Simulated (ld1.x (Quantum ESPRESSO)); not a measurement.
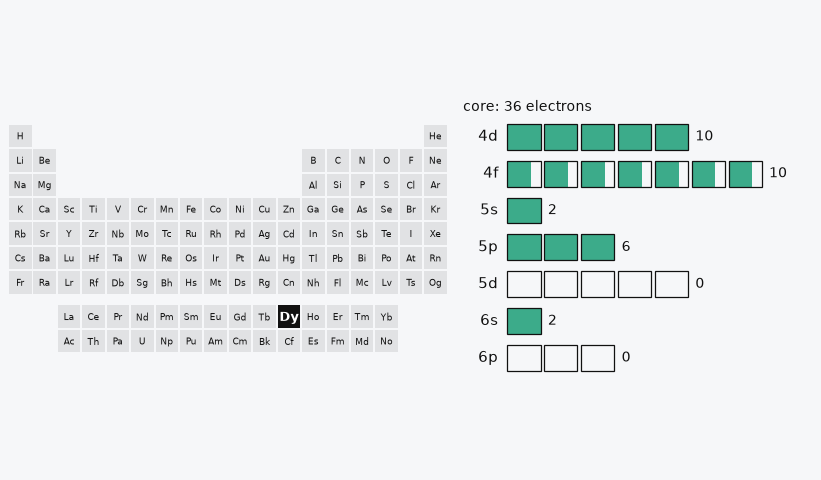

**Figure 1.** Left, the place of dysprosium in the periodic table; right, the valence shells of the reference configuration: a box for each of the 2l + 1 orbitals, shaded by the share of the shell that is filled, with the electron count at the right.

## Pseudopotential generation for Dy

- system: dysprosium (Dy, Z = 66), core [Kr], reference valence 4d10 4f10 5s2 5p6 5d0 6s2 6p0, valence charge 30.
- method: PAW potential, BP86, scalar-relativistic, made with ld1.x (Quantum ESPRESSO) 7.5

The input:
```
 &input
   title='Dy', zed=66., rel=1, dft='BP', iswitch=3,
   config='[Xe] 4f10 5d0 6s2 6p0',
   nld=4, rlderiv=3.05, eminld=-13.0, emaxld=5.0, deld=0.04
 /
 &inputp
   pseudotype=3, lpaw=.true., tm=.true., lloc=-1, rcloc=2.05,
   nlcc=.false.,
   which_augfun='PSQ', rmatch_augfun=0.40,
   file_pseudopw='Dy.UPF', file_wfcaegen='ae.wfc', file_wfcncgen='nc.wfc', file_beta='beta', file_chi='chi', file_wfcusgen='us.wfc'
 /
8
5S  1  0   2.00   0.00  1.75  2.40  0.0
6S  2  0   2.00   0.00  1.75  2.40  0.0
5P  2  1   6.00   0.00  2.65  2.80  0.0
6P  3  1   0.00   0.00  2.65  2.80  0.0
4D  3  2  10.00   0.00  0.90  1.00  0.0
5D  4  2   0.00   0.00  0.90  1.00  0.0
4F  4  3  10.00   0.00  0.60  0.65  0.0
4F  4  3   0.00   0.20  0.60  0.65  0.0
 &test
   configts(1)='4d10 4f10 5s2 5p6 5d0 6s2 6p0'
 /
```

Hardware: 1 CPU thread, shared host.

Run as:
```bash
ld1.x < Dy.in > Dy.out
```

Output:
```
     Program LD1 v.7.5
     --------------------------- All-electron run ----------------------------

     Dy
     scalar relativistic calculation

     atomic number is 66.00
     dft =BP   lsd =0 sic =0 latt =0  beta=0.20 tr2=1.0E-14
     Exchange-correlation= BP
                           (   1   1   1   1   0   0   0)
     mesh =1265 r(mesh) = 100.51885 a.u. xmin = -7.00 dx = 0.01250
     1 Ry =  13.60569312 eV, c = 137.03599908

     n l     nl                  e(Ry)          e(Ha)          e(eV)
     1 0     1S 1( 2.00)     -3944.7135     -1972.3567    -53670.5613
     2 0     2S 1( 2.00)      -656.8737      -328.4368     -8937.2215
     2 1     2P 1( 6.00)      -582.8048      -291.4024     -7929.4629
     3 0     3S 1( 2.00)      -146.2231       -73.1115     -1989.4660
     3 1     3P 1( 6.00)      -123.4876       -61.7438     -1680.1346
     4 0     4S 1( 2.00)       -28.9234       -14.4617      -393.5226
     4 1     4P 1( 6.00)       -21.4401       -10.7200      -291.7068
     3 2     3D 1(10.00)       -94.2609       -47.1304     -1282.4843
     5 0     5S 1( 2.00)        -3.6035        -1.8018       -49.0284
     5 1     5P 1( 6.00)        -1.8704        -0.9352       -25.4478
     4 2     4D 1(10.00)       -11.2532        -5.6266      -153.1081
     4 3     4F 1(10.00)        -0.2369        -0.1185        -3.2236
     5 2     5D 1( 0.00)        -0.0957        -0.0478        -1.3018
     6 0     6S 1( 2.00)        -0.2858        -0.1429        -3.8883
     6 1     6P 1( 0.00)        -0.0909        -0.0454        -1.2367

     final scf error:  5.2E-15 reached in  36 iterations

     Etot =  -24317.886231 Ry,  -12158.943115 Ha, -330861.697452 eV

     Ekin =   26238.331073 Ry,   13119.165537 Ha,  356990.680645 eV
     Encl =  -59510.060651 Ry,  -29755.030325 Ha, -809675.622946 eV
     Eh   =    9483.214409 Ry,    4741.607204 Ha,  129025.705068 eV
     Exc  =    -529.371062 Ry,    -264.685531 Ha,   -7202.460219 eV

     normalization and overlap integrals

     s(1S/1S) =  1.000000  <r> =   0.0211  <r2> =    0.0006  r(max) =   0.0134
     s(2S/2S) =  1.000000  <r> =   0.0898  <r2> =    0.0095  r(max) =   0.0760
     s(2P/2P) =  1.000000  <r> =   0.0794  <r2> =    0.0077  r(max) =   0.0614
     s(3S/3S) =  1.000000  <r> =   0.2345  <r2> =    0.0628  r(max) =   0.2145
     s(3P/3P) =  1.000000  <r> =   0.2334  <r2> =    0.0631  r(max) =   0.2118
     s(4S/4S) =  1.000000  <r> =   0.5298  <r2> =    0.3169  r(max) =   0.4955
     s(4P/4P) =  1.000000  <r> =   0.5616  <r2> =    0.3588  r(max) =   0.5145
     s(3D/3D) =  1.000000  <r> =   0.2121  <r2> =    0.0528  r(max) =   0.1734
     s(5S/5S) =  1.000000  <r> =   1.3009  <r2> =    1.9076  r(max) =   1.1593
     s(5P/5P) =  1.000000  <r> =   1.5478  <r2> =    2.7346  r(max) =   1.3302
     s(4D/4D) =  1.000000  <r> =   0.6098  <r2> =    0.4317  r(max) =   0.5341
     s(4F/4F) =  1.000000  <r> =   0.8820  <r2> =    1.0947  r(max) =   0.5408
     s(5D/5D) =  1.000000  <r> =   3.4609  <r2> =   15.4219  r(max) =   2.1124
     s(6S/6S) =  1.000000  <r> =   4.0834  <r2> =   18.9875  r(max) =   3.4396
     s(6P/6P) =  1.000000  <r> =   5.8018  <r2> =   38.8857  r(max) =   4.7605

     ------------------------ End of All-electron run ------------------------

     --------------------- Generating PAW atomic setup --------------------

      Generating local potential from pseudized AE potential:
      Matching radius rcloc =   2.0500

      Local pseudo, rcloc= 2.035 Estimated cut-off energy=     6.05 Ry

      Computing core charge for PAW:

       r > 0.34 : true rho core
       r < 0.34 : rho core = a sin(br)/r    a= 145.51  b=   7.21

      Integrated core pseudo-charge :  16.00
      Wfc-us  5S rcutus= 2.424  Estimated cut-off energy=     9.71 Ry
      Wfc-us  6S rcutus= 2.424  Estimated cut-off energy=    19.79 Ry
      Wfc-us  5P rcutus= 2.816  Estimated cut-off energy=    10.98 Ry
      Wfc-us  6P rcutus= 2.816  Estimated cut-off energy=    20.61 Ry
      Wfc-us  4D rcutus= 1.010  Estimated cut-off energy=   119.83 Ry
      Wfc-us  5D rcutus= 1.010  Estimated cut-off energy=   210.54 Ry
      Wfc-us  4F rcutus= 0.644  Estimated cut-off energy=   370.33 Ry
      Wfc-us  4F rcutus= 0.644  Estimated cut-off energy=   371.51 Ry

     Required augmentation: PSQ   radius:    0.400000

     Q pseudized with Bessel functions
     Expected ecutrho=    3335.0545 due to l1=  3   l2=  3

 %%%%%%%%%%%%%%%%%%%%%%%%%%%%%%%%%%%%%%%%%%%%%%%%%%%%%%%%%%%%%%%%%%%%%%%%%%%%%%
     Error in routine new_paw_hamiltonian (1):
     negative rho
 %%%%%%%%%%%%%%%%%%%%%%%%%%%%%%%%%%%%%%%%%%%%%%%%%%%%%%%%%%%%%%%%%%%%%%%%%%%%%%

     stopping ...
```

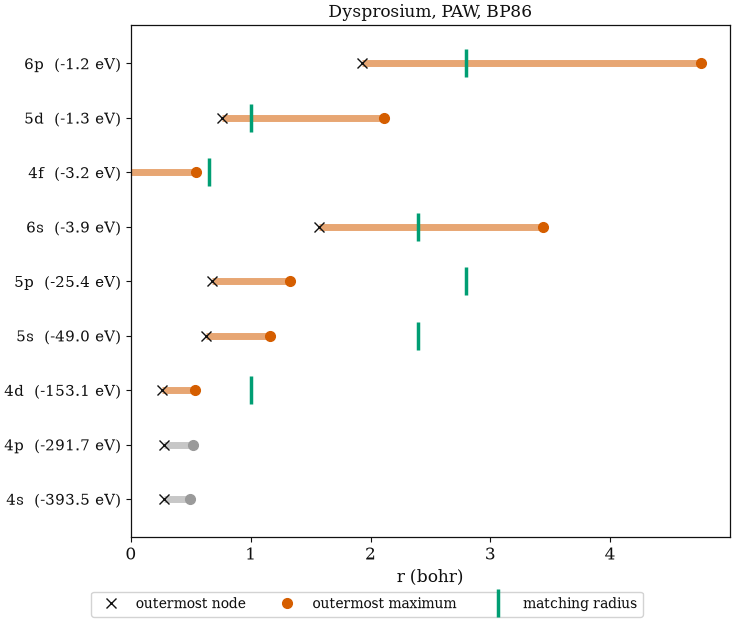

**Figure 2.** Outer shells of the all-electron reference atom: each bar runs from the outermost node (or the nucleus) to the outermost maximum of u(r); the tick is the radius chosen for the pseudo-wave. Shells without a tick have no pseudo-wave of their own. Levels, nodes and maxima are from ld1.x, scalar-relativistic.

- Radii against the shells: 4d: 1.00 bohr, outside the maximum; 5s: 2.40 bohr, outside the maximum; 5p: 2.80 bohr, outside the maximum; 6s: 2.40 bohr, between node and maximum; 4f: 0.65 bohr, outside the maximum; 5d: 1.00 bohr, between node and maximum; 6p: 2.80 bohr, between node and maximum.

Outcome:

- outcome: ended with an error

What went wrong:

The generator stopped with the message “new_paw_hamiltonian: negative rho”. In words: the spherical valence density built from the smooth waves and the augmentation charge turned negative at some radius.

Run time: the calculation behind this lasted 0.27 s of wall time on one thread (processor not recorded).
